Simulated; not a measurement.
CBClGa (SMILES Cl/B=[C]\[Ga]) (doublet)

Input file:

```
crystal:
  periodic: [false, false, false]
  atoms:
    - {symbol: C, position_ang: [2.106470, -0.629370, 1.301574]}
    - {symbol: B, position_ang: [1.347239, -0.944007, 0.169917]}
    - {symbol: Cl, position_ang: [0.203829, -1.340065, -1.028691]}
    - {symbol: Ga, position_ang: [3.808549, -0.415968, 0.639951]}
basis:
  gaussian:
    orbitals: def2-TZVPD
total_charge: 0
magnetization:
  spin_polarized: true
  initial_magnetization: 1
hamiltonian:
  xc: {name: PBE0}
output: {forces: true, orbitals: {seedname: orbitals}}
```

Run with:

```sh
dft run input.yaml --threads 1 --pin off --max-ram 2610MiB --events-out events.jsonl --progress --plain --runs-dir runs
```

Geometry: PBE0-D3(BJ)/def2-SVP.

Theory: isolated molecule in a Gaussian basis; Kohn-Sham density functional theory, functional PBE0.

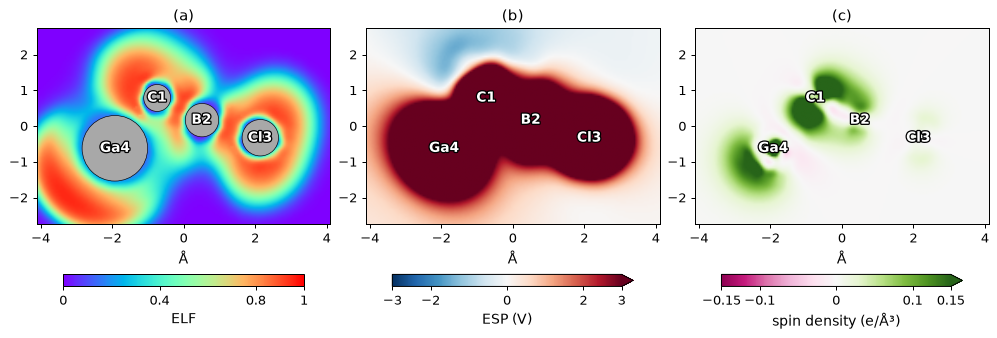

Figure 1. (a) electron localisation function; (b) molecular electrostatic potential; (c) spin density on the molecular plane. Grey discs cover the atomic cores in the ELF map.

Describe what can be read from this map.

Answer. Atoms in the plane: C, B, Cl and Ga.
C–B (1.40 Å): the ELF peaks at about 0.90 between the atoms (localised, covalent bonding).
B–Cl (1.70 Å): the ELF peaks at about 0.90 between the atoms; a polar covalent bond.
C–Ga (1.84 Å): the ELF peaks at about 0.70 in the valence shell of C, 0.6 Å from its nucleus, and is about 0.30 at the midpoint.
The ELF also peaks beside Cl3 and C1, away from the bonds: non-bonding electrons, paired or unpaired.
The unpaired spin (1 electron) lies mostly on Ga4 (about 0.6), C1 (about 0.3) and B2 (about 0.1), in electrons by Hirshfeld's partition.
In this plane, outside the dense part of the molecule, the potential is most negative (−1.5 V) near C1.

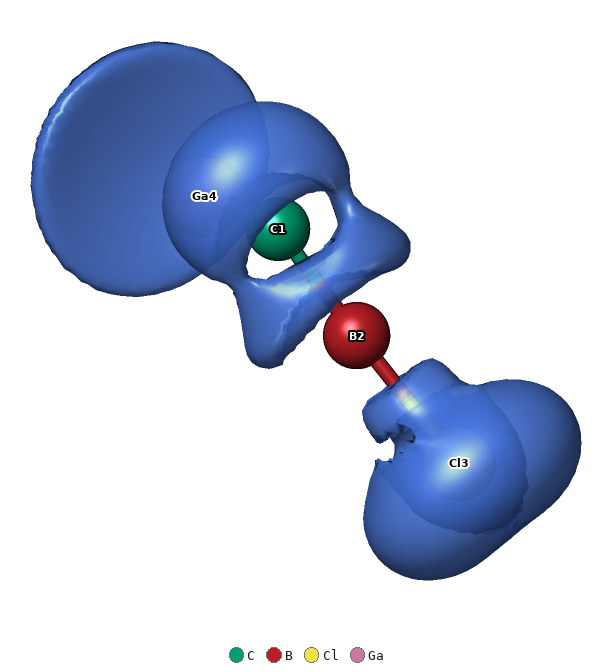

Figure 2. Isosurface of the ELF at 0.8 (blue), seen at an oblique angle. Only the valence region is drawn (cores and ρ < 0.01 e/Å³ removed).

Identify the bonds, lone pairs and shells in this picture.

Answer. The ELF exceeds this value in one region on C in which the atom's valence shell and bonds are merged, one region on Cl in which the atom's valence shell and bonds are merged and one lobe on Ga, pointing away from the bonds (non-bonding electrons).

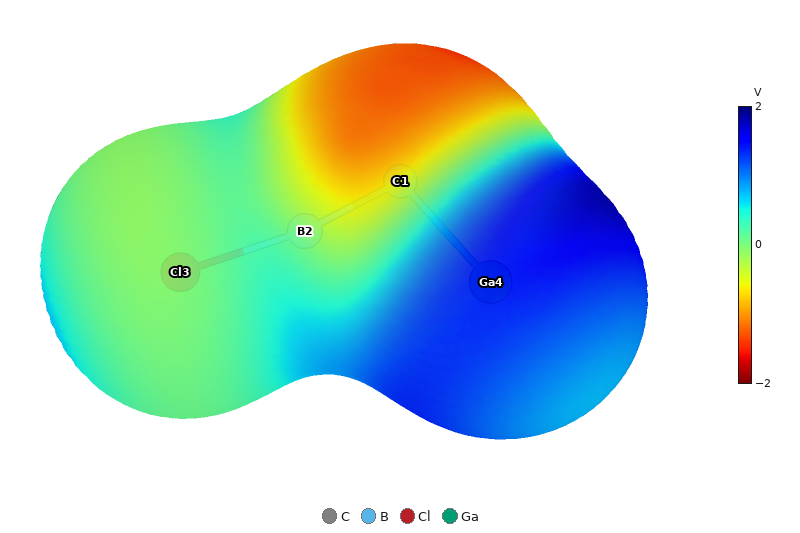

Figure 3. The electrostatic potential painted on the density surface at 0.002 e/bohr³, seen at a tilt; the colour scale runs from red (negative) to blue (positive).

Describe the electrostatic potential map.

Answer. The most negative region (about −1.4 V) lies over C1, the most positive (about +1.8 V) over Ga4. Cl3 shows a σ-hole: about +0.7 V at the tip opposite its bond, against about 0.0 V on its flanks.

How polar is the molecule by this calculation?

Answer. Its dipole moment is 2.50 D.

Cost: the run behind this (4 atoms in its input) took 18 s on one thread of Intel Xeon Platinum 8375C (Ice Lake). The host was shared, and the program was a development build.
